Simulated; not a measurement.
**La4C3: from a guess to a relaxed structure**

Where does this trial cell of La4C3 go when cell and atoms are let free?

Method: DFT PBE, scalar-relativistic, plane waves, PAW.

## (1) The structure to begin with

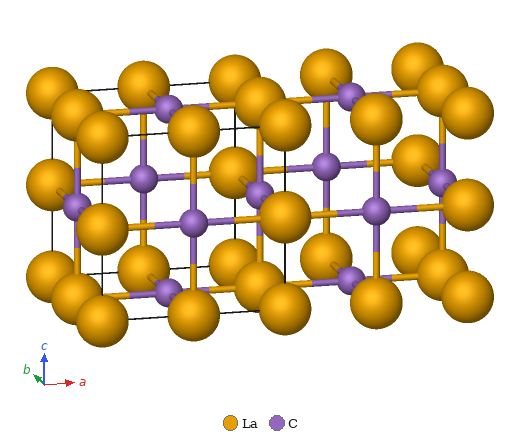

The starting structure, seen slightly off an axis (lanthanum amber, carbon purple). 2×1×1 cells are drawn. Atoms on the faces are drawn again on the opposite ones.

Coordinates:

```xyz
7
Lattice="5.4490 0.0000 0.0000 0.0000 5.4490 0.0000 0.0000 0.0000 5.4490" Properties=species:S:1:pos:R:3 pbc="T T T"
La    2.7245    0.0000    0.0000
La    0.0000    2.7245    0.0000
La    0.0000    0.0000    2.7245
La    0.0000    0.0000    0.0000
C     0.0000    2.7245    2.7245
C     2.7245    0.0000    2.7245
C     2.7245    2.7245    0.0000
```

The cell is invented: random cell by space group and Wyckoff sites (Pm-3m, No. 221). Its size is a rough estimate.

## (2) The guess as it stands, on a coarse mesh

input.yaml

```yaml
crystal:
  lattice:
    - [5.44904319, 0.0, 0.0]
    - [0.0, 5.44904319, 0.0]
    - [0.0, 0.0, 5.44904319]
  atoms:
    - { symbol: La, position: [0.5, 0.0, 0.0] }
    - { symbol: La, position: [0.0, 0.5, 0.0] }
    - { symbol: La, position: [0.0, 0.0, 0.5] }
    - { symbol: La, position: [0.0, 0.0, 0.0] }
    - { symbol: C, position: [0.0, 0.5, 0.5] }
    - { symbol: C, position: [0.5, 0.0, 0.5] }
    - { symbol: C, position: [0.5, 0.5, 0.0] }
basis:
  ecutwfc: 420
kpoints:
  mp_grid: { grid: [4, 4, 4] }
hamiltonian:
  xc: pbe
scf:
  occupations: { method: gaussian, width: 0.1 }
  lower_state_search: "off"
output:
  forces: true
  stress: true
  eigenvalues: true
```

The run is started by

```sh
$ dft run input.yaml --threads 1 --pin off --max-ram 2048MiB --backend cpu --events-out ev --progress --plain --runs-dir out
```

The log of the run, shortened:

```text
Warning: RAYON_NUM_THREADS=1 ignored (pool sized by the plan → 1); use --threads N
[...]
Pseudopotentials: kind: paw
Pseudopotential: La, paw, valence charge 11, recommended cutoff 420 eV (normal), La.paw
Pseudopotential: C, paw, valence charge 4, recommended cutoff 420 eV (normal), C.paw
Functional definition: PBE
[...]
Crystal: 7 atoms, lattice volume = 161.793 Å³
Basis set: ecut = 420 eV, 3119 PW (Γ), exchange–correlation on 80×80×80 points (8 copies of the dense FFT grid, shifted against one another)
Bands: 35, of which v1, the nominal top of the filled ones, is band 28 counted from 1 (27 counted from 0)
Symmetry: 48 space group operations
Space group: Pm-3m (ITA 221), of the structure as read, at distance tolerance 5.4e-5 Å
[...]
Free energy (F): -25739.936006 eV
[...]
E sigma→0 (E₀):  -25739.923255 eV
Entropy (-TS):   -0.025500 eV (-3.643 meV/atom)
Fermi energy:    10.071903 eV
[...]
--- Forces (eV/Å), atoms counted from 1 ---
  atom   1  La    -0.00000000    -0.00000000    -0.00000000
  atom   2  La     0.00000000     0.00000000    -0.00000000
  atom   3  La     0.00000000     0.00000000     0.00000000
  atom   4  La    -0.00000000    -0.00000000    -0.00000000
  atom   5  C      0.00000000    -0.00000000    -0.00000000
  atom   6  C      0.00000000    -0.00000000     0.00000000
  atom   7  C     -0.00000000     0.00000000     0.00000000
[...]
--- Stress (GPa, compression-positive) ---
        7.483753       0.000000      -0.000000
       -0.000000       7.483753       0.000000
        0.000000       0.000000       7.483753
  P = ⅓ Tr σ = 7.4838 GPa (74.838 kbar)
--- Band table (eV; the first three rows and the last of 10) ---
[...]
```

Run time: 5.3 s. Hardware: 1 thread of Arm Neoverse V2, shared host; peak memory 0.46 GiB.

From the probe: pressure 7.5 GPa, largest force 0.00 eV/Å, gap on this mesh none (metal). A cheap, loose relaxation comes first.

## (3) A loose first relaxation

input.yaml: that of step 2 with these lines changed.

```diff
@@ -26 +26,6 @@
   eigenvalues: true
+relax:
+  adjacent_minimum: "off"
+  f_tol: 0.04
+  max_steps: 70
+  cell: { stress_tol: 0.4 }
```

The run is started by

```sh
$ dft run input.yaml --threads 1 --pin off --max-ram 2048MiB --backend cpu --events-out ev --progress --plain --runs-dir out
```

The log of the run:

```text
Warning: RAYON_NUM_THREADS=1 ignored (pool sized by the plan → 1); use --threads N
Engine: dft, aarch64-unknown-linux-gnu
[... 4 set-up lines as earlier in the session ...]
  parameter kappa = 0.804
  parameter beta = 0.06672455060314922
  exchange = pbe_x(kappa = kappa, mu = beta*pi^2/3)
  correlation = pbe_c(beta = beta)
Crystal: 7 atoms, lattice volume = 161.793 Å³
Basis set: ecut = 420 eV, 3119 PW (Γ), exchange–correlation on 80×80×80 points (8 copies of the dense FFT grid, shifted against one another)
Bands: 35, of which v1, the nominal top of the filled ones, is band 28 counted from 1 (27 counted from 0)
[... 2 set-up lines as earlier in the session ...]
k-points: 10 of 64
Non-local potential: La, projectors of the file, l = 0: 3, l = 1: 2, l = 2: 2, l = 3: 3
Non-local potential: C, projectors of the file, l = 0: 2, l = 1: 2, l = 2: 1
PAW form: soft (Blöchl's): semilocal exchange-correlation on the pseudo side does not see the compensation charge
PAW one-centre angular grid: La, 590 points (default); XC on 64 Gauss nodes
PAW one-centre angular grid: C, 110 points (default); XC on 64 Gauss nodes
Initial density: superposition of atomic densities (neutral atoms: chi_scale 0, normalization atom), corrected by the library's trained network
Initial wavefunctions: pseudopotential atomic-orbital guess
Functional: x = pbe(κ = 0.804, μ = 0.2195149727645171), c = pbe(β = 0.06672455060314922)
SCF iter   1: F=—  HF=-25740.479573 eV  |F-HF|=—  |Δ(HF+E_count)|=         —  Δρ=2.87e-2  dr2=4.81e0  ethr=1.77e-3  ⟨swp⟩=4.8  Hψ=1697  notcnv=0
preconditioner: auto → LDOS  [insulator: Δε(μ)=0.237 eV  Ē_g=10.334 eV  σ=0.100 eV  W_gap=0.59  n_scr=26 (ndim 8)  ℏωp=20.2 eV  f_vac=0.023  D(μ)=9.35/eV (n_scr^D=80)  ε∞_Penn≈4.8  β→1.0]
SCF iter   2: F=—  HF=-25739.940742 eV  |F-HF|=—  |Δ(HF+E_count)|=   5.39e-1  Δρ=1.47e-2  dr2=2.26e-1  ethr=1.77e-3  ⟨swp⟩=4.6  Hψ=835  notcnv=0  defer=3
SCF iter   3: F=—  HF=-25739.939076 eV  |F-HF|=—  |Δ(HF+E_count)|=   1.67e-3  Δρ=3.24e-3  dr2=2.38e-2  ethr=4.03e-4  ⟨swp⟩=3.4  Hψ=539  notcnv=0  defer=5
SCF iter   4: F=—  HF=-25739.936076 eV  |F-HF|=—  |Δ(HF+E_count)|=   3.00e-3  Δρ=1.33e-3  dr2=1.62e-3  ethr=4.24e-5  ⟨swp⟩=2.7  Hψ=642  notcnv=0  defer=5
SCF iter   5: F=—  HF=-25739.936054 eV  |F-HF|=—  |Δ(HF+E_count)|=   2.15e-5  Δρ=2.15e-4  dr2=1.28e-4  ethr=2.88e-6  ⟨swp⟩=2.0  Hψ=698  notcnv=0  defer=5
SCF iter   6: F=—  HF=-25739.936032 eV  |F-HF|=—  |Δ(HF+E_count)|=   2.15e-5  Δρ=4.11e-5  dr2=2.31e-6  ethr=2.28e-7  ⟨swp⟩=2.0  Hψ=618  notcnv=0  defer=5
SCF iter   7: F=—  HF=-25739.936005 eV  |F-HF|=—  |Δ(HF+E_count)|=   2.70e-5  Δρ=1.05e-5  dr2=2.01e-7  ethr=4.12e-9  ⟨swp⟩=2.0  Hψ=633  notcnv=0  defer=5
SCF iter   8: F=-25739.936006 eV  HF=-25739.936006 eV  |F-HF|=1.57e-8  |Δ(HF+E_count)|=   1.02e-7  Δρ=3.27e-6  dr2=2.83e-8  ethr=1.79e-10  ⟨swp⟩=11.5  Hψ=1784  notcnv=0
SCF 1 converged in 8 iterations: F = -25739.936006 eV  dr2 = 2.83e-8
relax step   1: F+E_penalty+E_count = -25739.93600556 eV  Δ(F+E_penalty+E_count) = +0.000e0 eV  max|allowed force component| = 1.224e-29 eV/Å  Δτ_max = 0.0000 Å  P = +7.484 GPa  Ω = 161.793 Å³  (8 SCF iters, dr2 threshold 1.00e-7 eV, accepted)
Crystal: 7 atoms, lattice volume = 186.628 Å³
Basis set: ecut = 420 eV, 3743 PW (Γ), exchange–correlation on 80×80×80 points (8 copies of the dense FFT grid, shifted against one another)
Initial density: handed on by an earlier stage of this run
Initial wavefunctions: those handed on with the density
SCF iter   1: F=—  HF=-25740.722001 eV  |F-HF|=—  |Δ(HF+E_count)|=         —  Δρ=2.69e-2  dr2=6.15e0  ethr=3.10e-3  ⟨swp⟩=12.5  Hψ=2048  notcnv=0
preconditioner: auto → LDOS  [metal: Δε(μ)=0.069 eV  Ē_g=10.190 eV  σ=0.100 eV  W_gap=0.35  n_scr=32 (ndim 8)  ℏωp=18.8 eV  f_vac=0.052  D(μ)=15.48/eV (n_scr^D=178)  β→1.0]
SCF iter   2: F=—  HF=-25740.281490 eV  |F-HF|=—  |Δ(HF+E_count)|=   4.41e-1  Δρ=1.23e-2  dr2=6.27e-1  ethr=3.10e-3  ⟨swp⟩=3.2  Hψ=511  notcnv=0  defer=6
SCF iter   3: F=—  HF=-25740.246922 eV  |F-HF|=—  |Δ(HF+E_count)|=   3.46e-2  Δρ=4.58e-3  dr2=6.97e-2  ethr=1.12e-3  ⟨swp⟩=3.1  Hψ=439  notcnv=0  defer=6
SCF iter   4: F=—  HF=-25740.240269 eV  |F-HF|=—  |Δ(HF+E_count)|=   6.65e-3  Δρ=1.35e-3  dr2=9.39e-3  ethr=1.25e-4  ⟨swp⟩=2.6  Hψ=552  notcnv=0  defer=6
SCF iter   5: F=—  HF=-25740.239414 eV  |F-HF|=—  |Δ(HF+E_count)|=   8.55e-4  Δρ=2.40e-4  dr2=1.26e-4  ethr=1.68e-5  ⟨swp⟩=2.2  Hψ=486  notcnv=0  defer=6
SCF iter   6: F=—  HF=-25740.239554 eV  |F-HF|=—  |Δ(HF+E_count)|=   1.40e-4  Δρ=8.05e-5  dr2=3.78e-5  ethr=2.24e-7  ⟨swp⟩=2.1  Hψ=638  notcnv=0  defer=6
SCF iter   7: F=—  HF=-25740.239551 eV  |F-HF|=—  |Δ(HF+E_count)|=   2.42e-6  Δρ=2.62e-5  dr2=4.99e-6  ethr=6.75e-8  ⟨swp⟩=2.0  Hψ=462  notcnv=0  defer=6
SCF iter   8: F=—  HF=-25740.239551 eV  |F-HF|=—  |Δ(HF+E_count)|=   4.59e-7  Δρ=9.48e-6  dr2=7.18e-7  ethr=1.25e-9  ⟨swp⟩=11.0  Hψ=2012  notcnv=0
SCF iter   9: F=-25740.239551 eV  HF=-25740.239551 eV  |F-HF|=3.91e-8  |Δ(HF+E_count)|=   7.00e-8  Δρ=2.80e-6  dr2=4.61e-8  ethr=1.25e-9  ⟨swp⟩=4.5  Hψ=1290  notcnv=0
SCF 2 converged in 9 iterations: F = -25740.239551 eV  dr2 = 4.61e-8
relax step   2: F+E_penalty+E_count = -25740.23955064 eV  Δ(F+E_penalty+E_count) = -3.035e-1 eV  max|allowed force component| = 2.810e-30 eV/Å  Δτ_max = 0.0000 Å  P = -2.100 GPa  Ω = 186.628 Å³  energy of the carried Pulay correction = -1.266e-2 eV  (9 SCF iters, dr2 threshold 7.00e-7 eV, accepted)
Crystal: 7 atoms, lattice volume = 180.556 Å³
Basis set: ecut = 420 eV, 3575 PW (Γ), exchange–correlation on 80×80×80 points (8 copies of the dense FFT grid, shifted against one another)
iter 1 solved again at ethr=2.73e-4 eV; its pass at ethr=3.10e-3 eV (dr2=1.53e-1 eV) is discarded
SCF iter   1: F=—  HF=-25740.310622 eV  |F-HF|=—  |Δ(HF+E_count)|=         —  Δρ=4.35e-3  dr2=1.60e-1  ethr=2.73e-4  ⟨swp⟩=1.0  Hψ=2096  notcnv=0
preconditioner: auto → LDOS  [metal: Δε(μ)=0.056 eV  Ē_g=10.173 eV  σ=0.100 eV  W_gap=0.29  n_scr=32 (ndim 8)  ℏωp=19.1 eV  f_vac=0.030  D(μ)=7.39/eV (n_scr^D=56)  β→1.0]
SCF iter   2: F=—  HF=-25740.290799 eV  |F-HF|=—  |Δ(HF+E_count)|=   1.98e-2  Δρ=1.11e-3  dr2=1.89e-3  ethr=2.73e-4  ⟨swp⟩=2.5  Hψ=481  notcnv=0
SCF iter   3: F=—  HF=-25740.290877 eV  |F-HF|=—  |Δ(HF+E_count)|=   7.81e-5  Δρ=4.28e-4  dr2=7.04e-4  ethr=3.37e-6  ⟨swp⟩=2.0  Hψ=686  notcnv=0
SCF iter   4: F=—  HF=-25740.290801 eV  |F-HF|=—  |Δ(HF+E_count)|=   7.64e-5  Δρ=1.10e-4  dr2=3.34e-5  ethr=1.26e-6  ⟨swp⟩=2.2  Hψ=472  notcnv=0
SCF iter   5: F=—  HF=-25740.290896 eV  |F-HF|=—  |Δ(HF+E_count)|=   9.54e-5  Δρ=4.42e-5  dr2=4.37e-6  ethr=5.97e-8  ⟨swp⟩=2.2  Hψ=491  notcnv=0
SCF iter   6: F=-25740.290896 eV  HF=-25740.290896 eV  |F-HF|=2.11e-7  |Δ(HF+E_count)|=   2.47e-7  Δρ=1.12e-5  dr2=3.79e-7  ethr=1.25e-9  ⟨swp⟩=9.0  Hψ=2004  notcnv=0
SCF 3 converged in 6 iterations: F = -25740.290896 eV  dr2 = 3.79e-7
relax step   3: F+E_penalty+E_count = -25740.29089583 eV  Δ(F+E_penalty+E_count) = -5.135e-2 eV  max|allowed force component| = 1.994e-29 eV/Å  Δτ_max = 0.0000 Å  P = -0.413 GPa  Ω = 180.556 Å³  energy of the carried Pulay correction = -9.731e-3 eV  (6 SCF iters, dr2 threshold 7.00e-7 eV, accepted)
Crystal: 7 atoms, lattice volume = 179.128 Å³
Basis set: ecut = 420 eV, 3431 PW (Γ), exchange–correlation on 80×80×80 points (8 copies of the dense FFT grid, shifted against one another)
iter 1 solved again at ethr=1.73e-5 eV; its pass at ethr=3.10e-3 eV (dr2=9.67e-3 eV) is discarded
SCF iter   1: F=—  HF=-25740.294421 eV  |F-HF|=—  |Δ(HF+E_count)|=         —  Δρ=1.03e-3  dr2=8.91e-3  ethr=1.73e-5  ⟨swp⟩=1.4  Hψ=1744  notcnv=0
preconditioner: auto → LDOS  [metal: Δε(μ)=0.018 eV  Ē_g=10.177 eV  σ=0.100 eV  W_gap=0.10  n_scr=32 (ndim 8)  ℏωp=19.2 eV  f_vac=0.031  D(μ)=7.65/eV (n_scr^D=80)  β→1.0]
SCF iter   2: F=—  HF=-25740.293256 eV  |F-HF|=—  |Δ(HF+E_count)|=   1.17e-3  Δρ=2.71e-4  dr2=1.12e-4  ethr=1.59e-5  ⟨swp⟩=1.9  Hψ=392  notcnv=0
SCF iter   3: F=—  HF=-25740.293334 eV  |F-HF|=—  |Δ(HF+E_count)|=   7.80e-5  Δρ=1.28e-4  dr2=7.43e-5  ethr=2.00e-7  ⟨swp⟩=2.0  Hψ=635  notcnv=0
SCF iter   4: F=—  HF=-25740.293326 eV  |F-HF|=—  |Δ(HF+E_count)|=   7.95e-6  Δρ=2.92e-5  dr2=2.38e-6  ethr=1.33e-7  ⟨swp⟩=2.0  Hψ=432  notcnv=0
SCF iter   5: F=—  HF=-25740.293326 eV  |F-HF|=—  |Δ(HF+E_count)|=   2.42e-7  Δρ=1.27e-5  dr2=4.42e-7  ethr=7.63e-10  ⟨swp⟩=8.7  Hψ=1930  notcnv=0
SCF iter   6: F=-25740.293326 eV  HF=-25740.293326 eV  |F-HF|=1.59e-8  |Δ(HF+E_count)|=   3.69e-9  Δρ=3.07e-6  dr2=2.78e-8  ethr=7.63e-10  ⟨swp⟩=6.5  Hψ=1447  notcnv=0
SCF 4 converged in 6 iterations: F = -25740.293326 eV  dr2 = 2.78e-8
relax step   4: F+E_penalty+E_count = -25740.29332616 eV  Δ(F+E_penalty+E_count) = -2.430e-3 eV  max|allowed force component| = 3.313e-30 eV/Å  Δτ_max = 0.0000 Å  P = +0.030 GPa  Ω = 179.128 Å³  energy of the carried Pulay correction = -9.028e-3 eV  (6 SCF iters, dr2 threshold 4.27e-7 eV, accepted)
Initial wavefunctions: pseudopotential atomic-orbital guess (no wavefunctions were taken with the density)
iter 1 solved again at ethr=4.13e-7 eV; its pass at ethr=3.10e-3 eV (dr2=2.31e-4 eV) is discarded
SCF iter   1: F=—  HF=-25740.307499 eV  |F-HF|=—  |Δ(HF+E_count)|=         —  Δρ=2.71e-4  dr2=5.56e-5  ethr=4.13e-7  ⟨swp⟩=3.4  Hψ=2720  notcnv=0
preconditioner: auto → LDOS  [metal: Δε(μ)=0.009 eV  Ē_g=10.149 eV  σ=0.100 eV  W_gap=0.05  n_scr=32 (ndim 8)  ℏωp=19.2 eV  f_vac=0.032  D(μ)=7.76/eV (n_scr^D=80)  β→1.0]
SCF iter   2: F=—  HF=-25740.307657 eV  |F-HF|=—  |Δ(HF+E_count)|=   1.58e-4  Δρ=4.72e-5  dr2=2.46e-6  ethr=9.92e-8  ⟨swp⟩=2.0  Hψ=469  notcnv=0
SCF iter   3: F=—  HF=-25740.307654 eV  |F-HF|=—  |Δ(HF+E_count)|=   2.74e-6  Δρ=1.09e-5  dr2=3.79e-7  ethr=4.39e-9  ⟨swp⟩=2.0  Hψ=613  notcnv=0
SCF iter   4: F=—  HF=-25740.307654 eV  |F-HF|=—  |Δ(HF+E_count)|=   1.52e-8  Δρ=3.80e-6  dr2=3.60e-8  ethr=6.78e-10  ⟨swp⟩=1.9  Hψ=416  notcnv=0
SCF iter   5: F=—  HF=-25740.307654 eV  |F-HF|=—  |Δ(HF+E_count)|=   2.41e-9  Δρ=1.26e-6  dr2=4.52e-9  ethr=8.00e-12  ⟨swp⟩=6.6  Hψ=1497  notcnv=0
SCF iter   6: F=-25740.307654 eV  HF=-25740.307654 eV  |F-HF|=8.00e-11  |Δ(HF+E_count)|=  3.02e-10  Δρ=2.46e-7  dr2=1.74e-10  ethr=8.00e-12  ⟨swp⟩=4.1  Hψ=1211  notcnv=0
SCF 5 converged in 6 iterations: F = -25740.307654 eV  dr2 = 1.74e-10
relax step   5: F+E_penalty+E_count = -25740.30765411 eV  Δ(F+E_penalty+E_count) = -1.433e-2 eV  max|allowed force component| = 5.435e-30 eV/Å  Δτ_max = 0.0000 Å  P = +0.141 GPa  Ω = 179.128 Å³  stress off target by 1.41e-1 GPa  SCF on the basis re-selected at this cell (its energy is not comparable with the rows above)  (6 SCF iters)
basis re-selected at this cell: Δ(F+E_penalty+E_count) = -1.433e-2 eV, ΔP = +0.111 GPa vs the last step (what re-selecting the basis moved, of the pressure what is left beyond the Pulay correction that the steps carried, after the strain that the cell walked since its last selection, with what the two solves' SCF thresholds leave and, on support functions, any second-order correction that the steps lacked; it is no measure of the basis error at this ecutwfc). This SCF's stress stands 1.41e-1 GPa from its target on what of the cell is left free (relax.cell.stress_tol is 4.00e-1 GPa) and its largest allowed force component is 5.44e-30 eV/Å (relax.f_tol is 4.00e-2 eV/Å): within both
SCF converged after 6 iterations
Free energy (F): -25740.307654 eV
Harris-Foulkes:  -25740.307654 eV  (|F-HF|=8.00e-11)
Internal energy: -25740.268895 eV  (E = F + TS)
E sigma→0 (E₀):  -25740.288274 eV
Entropy (-TS):   -0.038759 eV (-5.537 meV/atom)
Fermi energy:    8.874680 eV
--- Per-component energies (eV) ---
  E_band       = -211.412625
  E_kinetic    = 1024.038586
  E_local      = -2154.502975  (includes V_loc(G=0)·N_el)
  E_nonlocal   = 464.445135
  E_hartree    = 742.786639
  E_xc         = -698.308459
  E_vxc        = -764.911120  (∫ρ·V_xc dr)
  E_paw        = -21958.782368  (= ΣΔE_a)
  E_vpaw       = -266.055249  (= ΣTr[D̂ρ^β])
  E_aug_tail   = 0.000009  (compensation charges beyond the density's cutoff)
  E_ewald      = -3159.945462
  E_smearing   = -0.038759  (= −TS)
  E_closure    = 0.000000  (closes the sum)
  Σ components = -25740.307654   (vs F -25740.307654, Δ=0.00e0)
--- Forces (eV/Å), atoms counted from 1 ---
  atom   1  La     0.00000000     0.00000000     0.00000000
  atom   2  La    -0.00000000     0.00000000    -0.00000000
  atom   3  La    -0.00000000     0.00000000    -0.00000000
  atom   4  La     0.00000000    -0.00000000    -0.00000000
  atom   5  C     -0.00000000    -0.00000000     0.00000000
  atom   6  C     -0.00000000    -0.00000000     0.00000000
  atom   7  C      0.00000000    -0.00000000     0.00000000
  max |Σ_I F_I| component: 4.29e-30 eV/Å
--- Stress (GPa, compression-positive) ---
        0.141252       0.000000      -0.000000
        0.000000       0.141252       0.000000
       -0.000000       0.000000       0.141252
  P = ⅓ Tr σ = 0.1413 GPa (1.413 kbar)
--- Band table (eV; the first three rows and the last of 10) ---
  k-point 0: bands = ["-24.3461", "-22.9983", "-22.9983", "-22.3831", "-10.0390", "-10.0390", "-10.0390", "-6.6395", "-6.6395", "-6.6395", "-6.6269", "-6.6269", "-6.6269", "-4.5313", "-4.5313", "-4.5313", "0.0915", "0.4085", "0.4085", "6.7084", "6.7084", "6.7084", "8.1770", "8.1770", "8.5735", "8.5735", "8.5735", "9.1040", "9.1040", "9.1040", "9.3018", "9.3018", "9.3018", "9.5774", "10.5235"]
  k-point 1: bands = ["-24.2828", "-23.0244", "-22.9981", "-22.4654", "-10.0234", "-10.0234", "-9.4124", "-6.7130", "-6.6664", "-6.6664", "-6.6611", "-6.6319", "-6.6319", "-5.5116", "-4.5425", "-4.5425", "0.2437", "0.5030", "0.6385", "6.7415", "7.0508", "7.0508", "7.8973", "8.1713", "8.3157", "8.6279", "8.6279", "8.7553", "8.9704", "9.1154", "9.1154", "9.1577", "9.1577", "10.2697", "10.3222"]
  k-point 2: bands = ["-24.2110", "-23.0628", "-22.9979", "-22.5431", "-10.0075", "-10.0075", "-8.0882", "-7.4291", "-6.6989", "-6.6989", "-6.6944", "-6.6316", "-6.6316", "-6.4949", "-4.5532", "-4.5532", "0.3064", "0.7114", "0.8916", "6.7759", "7.2362", "7.4105", "7.4105", "7.5975", "8.1945", "8.8476", "8.8691", "8.8691", "8.9402", "8.9402", "8.9428", "9.4829", "9.4829", "9.6073", "9.6073"]
  k-point 9: bands = ["-23.8064", "-23.0618", "-23.0618", "-23.0618", "-7.8555", "-7.8555", "-7.8555", "-7.4750", "-7.4750", "-7.3246", "-7.1136", "-7.1136", "-7.1136", "-6.3633", "-6.3633", "-6.3633", "1.2668", "1.2668", "1.2668", "6.7091", "6.8176", "6.8176", "6.8176", "7.1770", "7.1770", "7.1770", "9.2907", "9.2907", "9.2907", "9.5508", "9.5508", "10.6378", "10.6378", "10.6378", "10.6492"]
--- Relaxed structure (4 steps of the walk, 4 accepted, 1 SCFs on fresh bases) ---
  F+E_penalty+E_count = -25740.30765411 eV   max|allowed force component| = 5.435e-30 eV/Å   (the final SCF, on the basis selected at the relaxed cell)
  cell:  # Å, volume = 179.1278 Å³
    - [5.637081958907062, -7.783966858565079e-34, 1.0271626370065257e-33]
    - [2.4876595115001794e-34, 5.637081958907062, -5.135813185032629e-34]
    - [5.135813185032629e-34, -6.419766481290786e-34, 5.637081958907062]
  atoms:
    - { symbol: La, position: [0.5, 9.171859379152379e-47, 2.572268756992729e-47] }
    - { symbol: La, position: [-8.624744442996506e-47, 0.5, 2.573337862876766e-47] }
    - { symbol: La, position: [-2.2353934929327088e-46, -8.372168177892794e-47, 0.5] }
    - { symbol: La, position: [-1.806750238180659e-46, -3.7192171304883834e-47, -1.7125141256782526e-47] }
    - { symbol: C, position: [1.4614142881842107e-46, 0.5, 0.5] }
    - { symbol: C, position: [0.5, -6.363318221787499e-47, 0.5] }
    - { symbol: C, position: [0.5, 0.5, -3.7365250647088895e-48] }
```

Run time: 28 s. Hardware: 1 thread of Arm Neoverse V2, shared host; peak memory 0.49 GiB.

Relaxation path:

```csv
step,E - E(step 1) (eV/cell),largest force component (eV/Å),pressure (GPa),volume (Å³)
1,0.0000,0.0000,7.48,161.79
2,-0.3035,0.0000,-2.10,186.63
3,-0.3549,0.0000,-0.41,180.56
4,-0.3573,0.0000,0.03,179.13
5,-0.3716,0.0000,0.14,179.13
```

Step 1 is the start. Step 5 repeats the geometry before it on a plane-wave basis chosen anew for that cell, so its energy need not be comparable with the rows above.

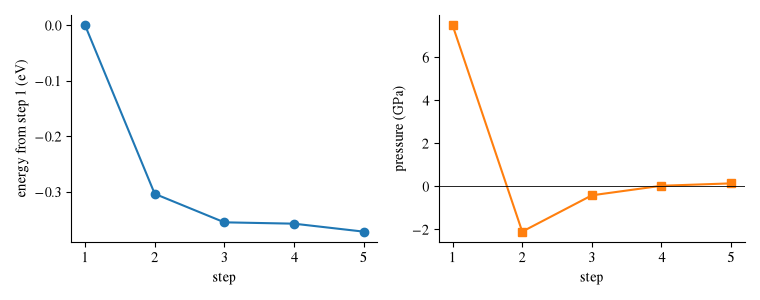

Energy and pressure along the relaxation.

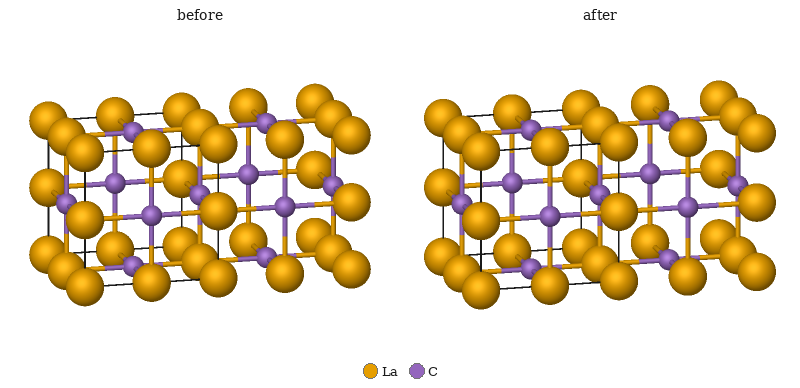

Before and after, at one scale.

|  | before | after | change |
| --- | --- | --- | --- |
| a (Å) | 5.449 | 5.637 | +3.5 % |
| b (Å) | 5.449 | 5.637 | +3.5 % |
| c (Å) | 5.449 | 5.637 | +3.5 % |
| volume (Å³/atom) | 23.11 | 25.59 | +10.7 % |
| shortest distance (Å) | 2.725 | 2.819 | +3.5 % |
| space group (0.01 Å) | Pm-3m | Pm-3m | same |

The run keeps the 48 symmetry operations of the start, so it could not have lowered the symmetry.

(Part 1 of 2 ends here.)
